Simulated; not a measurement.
Run report: AlN$_{3}$H$_{8}$, molecular dynamics (part 5 of 5)

Continued. System: AlN$_{3}$H$_{8}$. Method: RKS PBE-D4/def2-SVP. It belongs to a series of runs on one base structure; here: dynamics from the highest image of the converged band.

Geometry of the input (Å):
```
Al -0.1022  0.1272  0.1813
H  0.7817  -1.2188  1.1342
N  0.5366  1.7989  0.2974
N  -1.8160  -0.2825  0.5266
H  0.9813  -1.3728  0.1417
N  0.7938  -0.8968  -1.1753
H  1.3404  2.1568  -0.2225
H  0.3044  2.4465  1.0532
H  -2.5887  0.3696  0.3774
H  -2.1186  -1.0353  1.1468
H  1.6372  -0.5811  -1.6686
H  0.2500  -1.5120  -1.7922
```

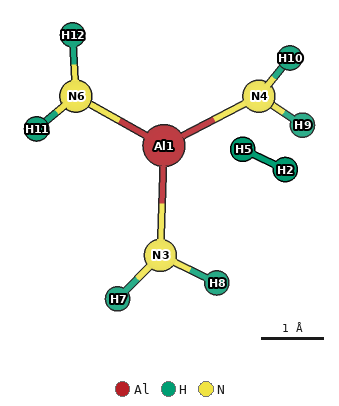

The geometry at step 168 of the log (ball-and-stick view, seen at a tilt; atoms are numbered from 1 in the order of the input).

## Trajectory as extended XYZ, continued
```
12
Properties=species:S:1:pos:R:3:forces:R:3 step=133 time_fs=66.5 energy=-11184.17968 temperature=515.1
Al   -0.1474    0.1472    0.0007   -1.2509   0.0338   0.5383
H     0.8302   -1.3774    2.1761   -1.0001   0.8794   2.8271
N     0.5772    1.7243    0.3298   -0.0817   0.7546   1.1321
N    -1.7848   -0.3007    0.6340    0.3805  -0.3834   0.0855
H     1.0462   -1.5694    1.5422    1.0104  -0.9023  -2.8771
N     0.7725   -0.7986   -1.1638    0.6028   0.0027  -0.3999
H     1.2967    2.0759   -0.2849    0.4766   0.3038  -0.3053
H     0.6086    2.2559    1.2226   -0.1574  -0.3967  -0.6780
H    -2.6031    0.3073    0.6565    0.0490   0.1288   0.0193
H    -2.0524   -1.2312    0.9789    0.0686   0.2161  -0.1416
H     1.5394   -0.2831   -1.6175   -0.0192  -0.3969   0.0365
H     0.4316   -1.5345   -1.7710   -0.0787  -0.2401  -0.2369
12
Properties=species:S:1:pos:R:3:forces:R:3 step=137 time_fs=68.5 energy=-11184.22597 temperature=550.9
Al   -0.1507    0.1535   -0.0135   -1.1324  -0.1211   0.4546
H     0.8000   -1.3675    2.3232    0.4803  -0.4486  -1.5005
N     0.5720    1.7212    0.3393    0.5085   1.2678   0.9131
N    -1.7763   -0.2999    0.6376    1.5054  -0.1796  -0.3748
H     1.0613   -1.6045    1.5607   -0.4665   0.4338   1.4125
N     0.7682   -0.8035   -1.1724    0.7598   0.0862  -0.4464
H     1.3071    2.1223   -0.2591   -0.1678  -0.0375   0.2404
H     0.5687    2.2200    1.2604   -0.0796  -0.4637  -0.9729
H    -2.5585    0.3094    0.7169   -0.8939   0.8527   0.1041
H    -2.0197   -1.2066    0.9959   -0.1845  -0.7157   0.2123
H     1.5776   -0.3355   -1.6107   -0.1511  -0.3548   0.1790
H     0.4625   -1.5640   -1.7650   -0.1782  -0.3196  -0.2214
12
Properties=species:S:1:pos:R:3:forces:R:3 step=140 time_fs=70.0 energy=-11184.15926 temperature=500.8
Al   -0.1542    0.1582   -0.0238   -0.9187  -0.1757   0.3196
H     0.7858   -1.3681    2.4062    0.8092  -0.7538  -2.4365
N     0.5688    1.7210    0.3480    0.8079   1.0758  -0.0067
N    -1.7676   -0.2996    0.6397    0.9354   0.2105  -0.3592
H     1.0645   -1.6232    1.5997   -0.7943   0.7436   2.3335
N     0.7664   -0.8071   -1.1797    0.4995  -0.3534  -0.6301
H     1.3124    2.1570   -0.2353   -0.5260  -0.2735   0.4986
H     0.5365    2.1820    1.2657   -0.0412  -0.0338  -0.2854
H    -2.5441    0.3296    0.7645   -0.4088   0.4414   0.0838
H    -1.9990   -1.2031    1.0127   -0.2095  -0.7162   0.2303
H     1.6028   -0.3837   -1.6016   -0.0290  -0.1798   0.1645
H     0.4814   -1.5937   -1.7660   -0.1244   0.0148   0.0876
12
Properties=species:S:1:pos:R:3:forces:R:3 step=143 time_fs=71.5 energy=-11184.28128 temperature=593.1
Al   -0.1584    0.1628   -0.0338   -0.6106  -0.1847   0.1188
H     0.7878   -1.3838    2.4406    0.4902  -0.4629  -1.4816
N     0.5669    1.7224    0.3568    0.7099   0.4964  -0.8688
N    -1.7574   -0.2991    0.6413   -0.2492   0.2977   0.1059
H     1.0519   -1.6271    1.6852   -0.4663   0.4414   1.4008
N     0.7653   -0.8112   -1.1879    0.1821  -0.7568  -0.7268
H     1.3071    2.1862   -0.2013   -0.4417  -0.2578   0.3950
H     0.5034    2.1434    1.2654   -0.0728   0.4790   0.6988
H    -2.5379    0.3588    0.8136    0.4920  -0.3677  -0.0765
H    -1.9826   -1.2139    1.0341   -0.0800  -0.0283  -0.0386
H     1.6275   -0.4358   -1.5890    0.1466   0.0077   0.1238
H     0.4976   -1.6231   -1.7652   -0.1002   0.3360   0.3491
12
Properties=species:S:1:pos:R:3:forces:R:3 step=146 time_fs=73.0 energy=-11184.28015 temperature=590.7
Al   -0.1631    0.1672   -0.0437   -0.2526  -0.1852  -0.0883
H     0.7991   -1.4083    2.4464   -0.6198   0.5663   1.6621
N     0.5660    1.7246    0.3643    0.1819   0.0102  -0.6959
N    -1.7476   -0.2981    0.6431   -0.9834   0.0648   0.5743
H     1.0305   -1.6226    1.7976    0.6473  -0.5943  -1.7195
N     0.7645   -0.8164   -1.1972    0.0875  -0.7578  -0.6356
H     1.2930    2.2104   -0.1593    0.0512   0.0434   0.0069
H     0.4686    2.1144    1.2789   -0.0966   0.5797   0.9167
H    -2.5219    0.3806    0.8611    0.9340  -0.8181  -0.2217
H    -1.9679   -1.2254    1.0546    0.0526   0.6226  -0.3187
H     1.6552   -0.4879   -1.5735    0.1681   0.1093   0.1506
H     0.5115   -1.6457   -1.7572   -0.1702   0.3590   0.3689
12
Properties=species:S:1:pos:R:3:forces:R:3 step=149 time_fs=74.5 energy=-11184.19401 temperature=528.1
Al   -0.1680    0.1714   -0.0536    0.0999  -0.1978  -0.2528
H     0.7976   -1.4209    2.4864   -1.2405   1.1489   3.3024
N     0.5654    1.7269    0.3709   -0.4833  -0.0946   0.4638
N    -1.7392   -0.2971    0.6458   -0.9123  -0.2157   0.6578
H     1.0225   -1.6305    1.8745    1.2673  -1.1759  -3.3540
N     0.7639   -0.8228   -1.2075    0.2743  -0.3464  -0.3778
H     1.2800    2.2356   -0.1171    0.5415   0.3891  -0.3359
H     0.4320    2.0972    1.3103    0.0129   0.2408   0.0836
H    -2.4868    0.3858    0.9041    0.6931  -0.6503  -0.2078
H    -1.9523   -1.2244    1.0686    0.0854   0.7205  -0.3830
H     1.6860   -0.5377   -1.5547   -0.0310   0.1205   0.2435
H     0.5216   -1.6612   -1.7417   -0.3073   0.0609   0.1602
12
Properties=species:S:1:pos:R:3:forces:R:3 step=152 time_fs=76.0 energy=-11184.34238 temperature=638.3
Al   -0.1729    0.1755   -0.0638    0.4145  -0.2189  -0.3692
H     0.7733   -1.4127    2.5868    0.1562  -0.1538  -0.4697
N     0.5641    1.7291    0.3781   -0.6445   0.1690   1.2687
N    -1.7322   -0.2963    0.6494   -0.1721  -0.3951   0.2345
H     1.0378   -1.6599    1.8899   -0.1297   0.1295   0.4109
N     0.7637   -0.8297   -1.2184    0.5074   0.1490  -0.0675
H     1.2777    2.2685   -0.0815    0.4604   0.3429  -0.2766
H     0.3958    2.0851    1.3434    0.1859  -0.0800  -0.8083
H    -2.4377    0.3780    0.9430   -0.0735   0.0605   0.0300
H    -1.9350   -1.2089    1.0748    0.0057   0.1924  -0.1797
H     1.7161   -0.5850   -1.5308   -0.2912   0.1026   0.3113
H     0.5252   -1.6754   -1.7228   -0.4192  -0.2981  -0.0843
12
Properties=species:S:1:pos:R:3:forces:R:3 step=156 time_fs=78.0 energy=-11184.14526 temperature=490.4
Al   -0.1788    0.1807   -0.0778    0.7904  -0.2282  -0.4901
H     0.7464   -1.4070    2.7049    0.9119  -0.8610  -2.3700
N     0.5610    1.7325    0.3906   -0.0417   0.6546   0.9110
N    -1.7230   -0.2963    0.6545    0.6143  -0.1634  -0.5043
H     1.0536   -1.6946    1.9241   -0.8913   0.8460   2.2984
N     0.7647   -0.8385   -1.2330    0.3756   0.2438   0.1466
H     1.2868    2.3213   -0.0413   -0.3145  -0.2871   0.1593
H     0.3539    2.0667    1.3610    0.2575  -0.0932  -0.9240
H    -2.3773    0.3723    0.9972   -0.8096   0.8340   0.3714
H    -1.9123   -1.1854    1.0787   -0.1558  -0.8077   0.2380
H     1.7464   -0.6446   -1.4886   -0.3825   0.1007   0.2570
H     0.5162   -1.7039   -1.7002   -0.3544  -0.2385  -0.0934
12
Properties=species:S:1:pos:R:3:forces:R:3 step=159 time_fs=79.5 energy=-11184.24177 temperature=563.0
Al   -0.1825    0.1844   -0.0888    1.0557  -0.1909  -0.5698
H     0.7466   -1.4220    2.7404    0.6346  -0.6000  -1.6157
N     0.5584    1.7362    0.4017    0.3665   0.5776  -0.0030
N    -1.7152   -0.2965    0.6577    0.1031   0.2659  -0.2753
H     1.0457   -1.7017    2.0012   -0.6134   0.5818   1.5588
N     0.7660   -0.8447   -1.2437   -0.1049  -0.0811   0.1650
H     1.2879    2.3554   -0.0085   -0.6454  -0.6087   0.2774
H     0.3286    2.0508    1.3518    0.0987   0.1667  -0.1636
H    -2.3497    0.3861    1.0459   -0.3888   0.4040   0.1668
H    -1.8987   -1.1850    1.0861   -0.1519  -0.8136   0.2334
H     1.7599   -0.6868   -1.4505   -0.1976   0.1060   0.1386
H     0.5005   -1.7312   -1.6855   -0.1564   0.1924   0.0875
12
Properties=species:S:1:pos:R:3:forces:R:3 step=162 time_fs=81.0 energy=-11184.27901 temperature=588.9
Al   -0.1854    0.1879   -0.1002    1.2863  -0.1251  -0.6012
H     0.7594   -1.4489    2.7435   -0.5267   0.4870   1.2024
N     0.5564    1.7407    0.4128    0.3588   0.0360  -0.7965
N    -1.7073   -0.2964    0.6604   -0.7921   0.3445   0.5240
H     1.0256   -1.6974    2.1094    0.5453  -0.5054  -1.2451
N     0.7673   -0.8511   -1.2542   -0.5975  -0.2947   0.2165
H     1.2760    2.3770    0.0298   -0.4566  -0.4962   0.0922
H     0.3053    2.0385    1.3394   -0.1617   0.4407   0.7604
H    -2.3300    0.4081    1.0977    0.3069  -0.4086  -0.2872
H    -1.8882   -1.2008    1.0981   -0.0237  -0.0879  -0.0980
H     1.7691   -0.7267   -1.4093    0.0260   0.0869   0.0347
H     0.4814   -1.7545   -1.6691    0.0350   0.5229   0.1978
12
Properties=species:S:1:pos:R:3:forces:R:3 step=165 time_fs=82.5 energy=-11184.10519 temperature=460.4
Al   -0.1872    0.1913   -0.1121    1.4305  -0.0586  -0.5512
H     0.7605   -1.4650    2.7727   -1.5225   1.4127   3.3931
N     0.5549    1.7452    0.4228   -0.2214  -0.6123  -0.6279
N    -1.7006   -0.2958    0.6640   -1.2406   0.1043   1.1026
H     1.0175   -1.7041    2.1905    1.5368  -1.4276  -3.4316
N     0.7676   -0.8578   -1.2644   -0.7522  -0.1262   0.3651
H     1.2549    2.3887    0.0698    0.1400   0.0094  -0.2778
H     0.2787    2.0352    1.3421   -0.2439   0.4308   0.8843
H    -2.3044    0.4219    1.1436    0.6173  -0.8431  -0.5671
H    -1.8781   -1.2185    1.1080    0.0936   0.5967  -0.4088
H     1.7787   -0.7648   -1.3673    0.0514   0.0375  -0.0150
H     0.4629   -1.7672   -1.6487    0.1111   0.4765   0.1344
12
Properties=species:S:1:pos:R:3:forces:R:3 step=168 time_fs=84.0 energy=-11184.25650 temperature=571.7
Al   -0.1879    0.1947   -0.1245    1.4500  -0.0154  -0.4234
H     0.7342   -1.4557    2.8632    0.0513  -0.0520  -0.1579
N     0.5530    1.7488    0.4319   -0.9643  -0.8970   0.3341
N    -1.6957   -0.2950    0.6692   -0.9975  -0.1554   1.0032
H     1.0372   -1.7367    2.2096   -0.0383   0.0385   0.1193
N     0.7668   -0.8647   -1.2739   -0.5064   0.3704   0.5890
H     1.2366    2.4005    0.1040    0.6213   0.4599  -0.5359
H     0.2475    2.0407    1.3622   -0.0252   0.1380   0.0916
H    -2.2663    0.4185    1.1780    0.4087  -0.6580  -0.4668
H    -1.8663   -1.2244    1.1095    0.1095   0.7085  -0.4598
H     1.7889   -0.8022   -1.3256   -0.1585  -0.0142  -0.0377
H     0.4466   -1.7702   -1.6256    0.0494   0.0766  -0.0557
12
Properties=species:S:1:pos:R:3:forces:R:3 step=171 time_fs=85.5 energy=-11184.11613 temperature=466.8
Al   -0.1874    0.1980   -0.1372    1.3565  -0.0025  -0.2461
H     0.7071   -1.4458    2.9547    0.9377  -0.8713  -1.9907
N     0.5498    1.7511    0.4415   -1.0648  -0.5444   0.9534
N    -1.6923   -0.2945    0.6759   -0.2121  -0.2787   0.2064
H     1.0579   -1.7702    2.2268   -0.9293   0.8634   1.9457
N     0.7653   -0.8710   -1.2826   -0.1699   0.8385   0.7719
H     1.2306    2.4212    0.1272    0.4279   0.2896  -0.4407
H     0.2157    2.0492    1.3843    0.2490  -0.1371  -0.7034
H    -2.2200    0.4019    1.2029   -0.1679   0.0500   0.0209
H    -1.8522   -1.2161    1.1016    0.0180   0.1755  -0.2284
H     1.7956   -0.8397   -1.2848   -0.3898  -0.0375  -0.0690
H     0.4312   -1.7716   -1.6036   -0.0554  -0.3455  -0.2201
12
Properties=species:S:1:pos:R:3:forces:R:3 step=175 time_fs=87.5 energy=-11184.11482 temperature=465.4
Al   -0.1852    0.2025   -0.1543    1.1340   0.0139   0.0188
H     0.7015   -1.4608    3.0124    0.8018  -0.7423  -1.6292
N     0.5430    1.7531    0.4564   -0.3197   0.2167   0.5783
N    -1.6881   -0.2944    0.6850    0.6786   0.0530  -0.9286
H     1.0554   -1.7868    2.3125   -0.7961   0.7352   1.5916
N     0.7627   -0.8775   -1.2923   -0.1922   0.7504   0.7184
H     1.2337    2.4551    0.1450   -0.3788  -0.5117  -0.0698
H     0.1817    2.0561    1.3908    0.3059  -0.1815  -0.7887
H    -2.1658    0.3840    1.2390   -0.6962   0.7881   0.6046
H    -1.8335   -1.2029    1.0849   -0.1543  -0.8326   0.2001
H     1.7919   -0.8910   -1.2327   -0.3692  -0.0221  -0.1101
H     0.4091   -1.7843   -1.5814   -0.0138  -0.2672  -0.1854
12
Properties=species:S:1:pos:R:3:forces:R:3 step=178 time_fs=89.0 energy=-11184.18499 temperature=516.0
Al   -0.1824    0.2059   -0.1672    0.9490   0.0548   0.2447
H     0.7171   -1.4905    3.0150   -0.5165   0.4705   0.9268
N     0.5373    1.7548    0.4686    0.1995   0.2234  -0.2831
N    -1.6839   -0.2942    0.6904    0.5241   0.4770  -0.7196
H     1.0339   -1.7811    2.4165    0.5192  -0.4760  -0.9575
N     0.7605   -0.8810   -1.2982   -0.5358   0.2679   0.5050
H     1.2287    2.4700    0.1555   -0.6328  -0.7835   0.0438
H     0.1635    2.0570    1.3765    0.0452   0.0269  -0.1104
H    -2.1407    0.3877    1.2792   -0.3978   0.3553   0.3002
H    -1.8229   -1.2106    1.0761   -0.1724  -0.7954   0.2033
H     1.7799   -0.9300   -1.1963   -0.1144   0.0023  -0.1069
H     0.3921   -1.8006   -1.5695    0.1327   0.1768  -0.0463
12
Properties=species:S:1:pos:R:3:forces:R:3 step=181 time_fs=90.5 energy=-11184.02377 temperature=397.4
Al   -0.1788    0.2093   -0.1799    0.7538   0.1152   0.5053
H     0.7207   -1.5093    3.0384   -1.8496   1.6847   3.2328
N     0.5318    1.7568    0.4804    0.2977  -0.3494  -1.0451
N    -1.6789   -0.2934    0.6948    0.0445   0.4859   0.1050
H     1.0242   -1.7863    2.4991    1.8489  -1.6871  -3.2624
N     0.7574   -0.8840   -1.3034   -0.7575  -0.1053   0.3182
H     1.2110    2.4689    0.1665   -0.3645  -0.5134  -0.0720
H     0.1462    2.0585    1.3601   -0.3055   0.2778   0.6843
H    -2.1238    0.3984    1.3252    0.1003  -0.4349  -0.3427
H    -1.8157   -1.2341    1.0712   -0.0837   0.0056  -0.0723
H     1.7654   -0.9690   -1.1622    0.1121   0.0357  -0.0820
H     0.3779   -1.8133   -1.5587    0.2035   0.4852   0.0309
12
Properties=species:S:1:pos:R:3:forces:R:3 step=184 time_fs=92.0 energy=-11184.15216 temperature=491.0
Al   -0.1746    0.2128   -0.1922    0.5289   0.1701   0.7866
H     0.6912   -1.4978    3.1198   -0.0299   0.0234   0.0022
N     0.5267    1.7582    0.4908   -0.2251  -1.0642  -0.9502
N    -1.6738   -0.2918    0.6993   -0.1797   0.1794   0.6180
H     1.0479   -1.8218    2.5229    0.0294  -0.0263  -0.0300
N     0.7533   -0.8872   -1.3081   -0.5734  -0.1449   0.2650
H     1.1860    2.4575    0.1758    0.2544   0.1527  -0.3381
H     0.1227    2.0657    1.3573   -0.3655   0.2968   0.7645
H    -2.1053    0.4005    1.3643    0.3409  -0.8470  -0.7198
H    -1.8104   -1.2577    1.0648    0.0039   0.7455  -0.3086
H     1.7530   -1.0072   -1.1298    0.1104   0.1000  -0.0783
H     0.3677   -1.8162   -1.5474    0.1057   0.4145  -0.0114
12
Properties=species:S:1:pos:R:3:forces:R:3 step=187 time_fs=93.5 energy=-11184.00635 temperature=382.0
Al   -0.1700    0.2165   -0.2039    0.2699   0.1929   1.0602
H     0.6590   -1.4841    3.2052    1.1032  -1.0019  -1.8086
N     0.5212    1.7580    0.4997   -0.8994  -1.2873  -0.1683
N    -1.6689   -0.2900    0.7047    0.0355  -0.1095   0.4077
H     1.0741   -1.8597    2.5423   -1.1059   1.0019   1.7772
N     0.7482   -0.8906   -1.3124   -0.0699   0.0897   0.3359
H     1.1662    2.4490    0.1779    0.6546   0.6289  -0.4883
H     0.0920    2.0787    1.3695   -0.0300   0.0516   0.0541
H    -2.0800    0.3852    1.3887    0.2257  -0.6613  -0.5852
H    -1.8051   -1.2662    1.0521    0.0181   0.8690  -0.3324
H     1.7426   -1.0431   -1.0992   -0.0775   0.1960  -0.1165
H     0.3597   -1.8107   -1.5364   -0.1243   0.0302  -0.1359
12
Properties=species:S:1:pos:R:3:forces:R:3 step=190 time_fs=95.0 energy=-11183.98522 temperature=365.6
Al   -0.1652    0.2203   -0.2147   -0.0074   0.1825   1.2938
H     0.6494   -1.4908    3.2537    1.1963  -1.0824  -1.8780
N     0.5144    1.7560    0.5083   -0.8858  -0.7352   0.2702
N    -1.6640   -0.2883    0.7106    0.5992  -0.1978  -0.4758
H     1.0778   -1.8772    2.5978   -1.2007   1.0838   1.8472
N     0.7431   -0.8938   -1.3161    0.3714   0.3052   0.4026
H     1.1593    2.4528    0.1702    0.3488   0.3678  -0.2772
H     0.0607    2.0929    1.3829    0.3436  -0.1898  -0.6484
H    -2.0503    0.3566    1.4014   -0.1520   0.0118   0.0300
H    -1.7995   -1.2571    1.0326   -0.0546   0.2971  -0.1564
H     1.7306   -1.0748   -1.0712   -0.2300   0.2785  -0.1652
H     0.3489   -1.8044   -1.5284   -0.3288  -0.3215  -0.2429
12
Properties=species:S:1:pos:R:3:forces:R:3 step=194 time_fs=97.0 energy=-11184.06150 temperature=420.8
Al   -0.1589    0.2255   -0.2274   -0.3415   0.1455   1.5308
H     0.6711   -1.5310    3.2639   -0.5625   0.5014   0.7560
N     0.5035    1.7517    0.5203   -0.0135   0.2033  -0.2156
N    -1.6558   -0.2864    0.7171    1.2188   0.1966  -1.5660
H     1.0479   -1.8691    2.7253    0.5565  -0.4994  -0.7816
N     0.7371   -0.8975   -1.3201    0.3263   0.0750   0.2714
H     1.1585    2.4669    0.1524   -0.4647  -0.4555   0.2317
H     0.0305    2.1057    1.3796    0.4038  -0.1992  -0.7079
H    -2.0170    0.3213    1.4218   -0.5136   0.7301   0.7343
H    -1.7945   -1.2392    1.0024   -0.2063  -0.8215   0.1324
H     1.7074   -1.1079   -1.0393   -0.1232   0.2787  -0.1688
H     0.3240   -1.8059   -1.5257   -0.2802  -0.1550  -0.2168
12
Properties=species:S:1:pos:R:3:forces:R:3 step=197 time_fs=98.5 energy=-11183.89964 temperature=301.6
Al   -0.1544    0.2296   -0.2356   -0.5246   0.1139   1.6616
H     0.6769   -1.5519    3.2844   -2.2038   1.9639   2.8768
N     0.4951    1.7487    0.5289    0.5983   0.2567  -0.9865
N    -1.6476   -0.2847    0.7194    1.0219   0.5029  -1.1991
H     1.0358   -1.8723    2.8075    2.1956  -1.9595  -2.9033
N     0.7331   -0.9001   -1.3227   -0.0774  -0.3083   0.0498
H     1.1486    2.4684    0.1436   -0.6534  -0.6574   0.3817
H     0.0174    2.1105    1.3600    0.0693   0.0399  -0.1055
H    -2.0036    0.3106    1.4530   -0.2867   0.4062   0.3418
H    -1.7955   -1.2428    0.9822   -0.2164  -0.8269   0.1133
H     1.6868   -1.1258   -1.0196    0.1284   0.1906  -0.1184
H     0.2983   -1.8112   -1.5291   -0.0513   0.2780  -0.1122
12
Properties=species:S:1:pos:R:3:forces:R:3 step=200 time_fs=100.0 energy=-11184.06222 temperature=421.0
Al   -0.1503    0.2338   -0.2424   -0.6485   0.0708   1.7485
H     0.6432   -1.5375    3.3566   -0.0755   0.0636   0.0453
N     0.4876    1.7459    0.5361    0.7640  -0.2556  -1.4936
N    -1.6378   -0.2823    0.7199    0.4690   0.2808  -0.2223
H     1.0632   -1.9106    2.8374    0.0683  -0.0603  -0.0704
N     0.7291   -0.9031   -1.3251   -0.3812  -0.4819  -0.1100
H     1.1255    2.4566    0.1424   -0.3162  -0.3052   0.2089
H     0.0058    2.1161    1.3381   -0.3421   0.3028   0.5569
H    -1.9961    0.3082    1.4908    0.1142  -0.2363  -0.4605
H    -1.8008   -1.2628    0.9640   -0.0944   0.0060  -0.0834
H     1.6689   -1.1396   -1.0024    0.3049   0.0866  -0.0804
H     0.2713   -1.8108   -1.5349    0.1374   0.5288  -0.0390
```

## Summary

| quantity | value |
| --- | --- |
| outcome | finished |
| mean temperature over the second half | 480 K |
| trajectory | 200 steps, 100 fs |
| ensemble | nve |
| temperature in the input | 300.0 K |
| time step | 0.5 fs |
| potential energy (last step) | −11184.0623 eV |
| mean-field energy (last step) | −11183.8861 eV |
| largest force (length of the vector) (last step) | 1.866 eV/Å |
| wall time | 4.1 min (CPU time 8 min) |
| peak memory | 0.2 GiB |

## Remarks

So short a trajectory is not equilibrated.

Hardware: 2 threads of Intel Xeon Platinum 8375C (Ice Lake). The host was shared, and the program was a development build.
